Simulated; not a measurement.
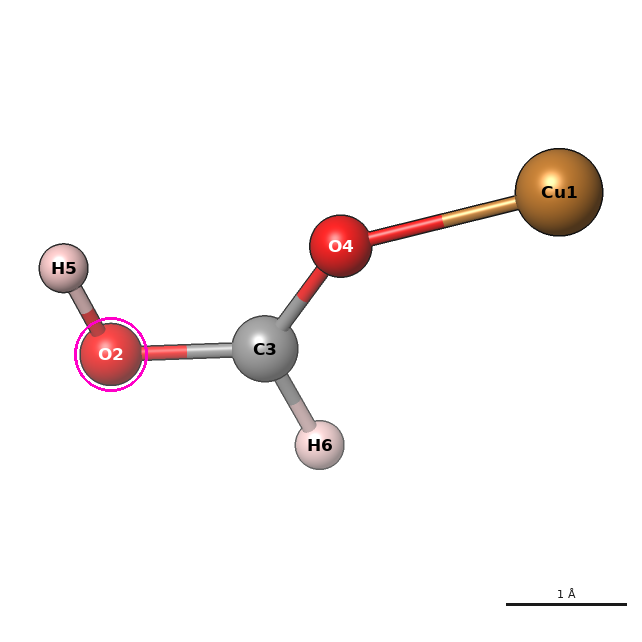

Orthographic view. Atoms fade into the background with distance from the viewer. The species has charge +1 and is a spin singlet. The geometry was computed by an optimisation with PBE0-D4/def2-TZVP. Other spin states may lie lower.

Name the neighbours of the circled atom.

Answer. The circled atom is O2; it is bonded to C3, H5.

Which atom is farthest from the viewer?

Answer. H6, 0.8 Å behind the mean position.

What is the shortest path along bonds from the circled atom to Cu1?

Answer. O2–C3–O4–Cu1, 3 bonds; through space the two are 4.09 Å apart.

Time and hardware: the PBE0-D4/def2-TZVP relaxation behind this (6 atoms in its input) took 21 s (wall time) on 4 threads (processor not recorded). The program was a development build.
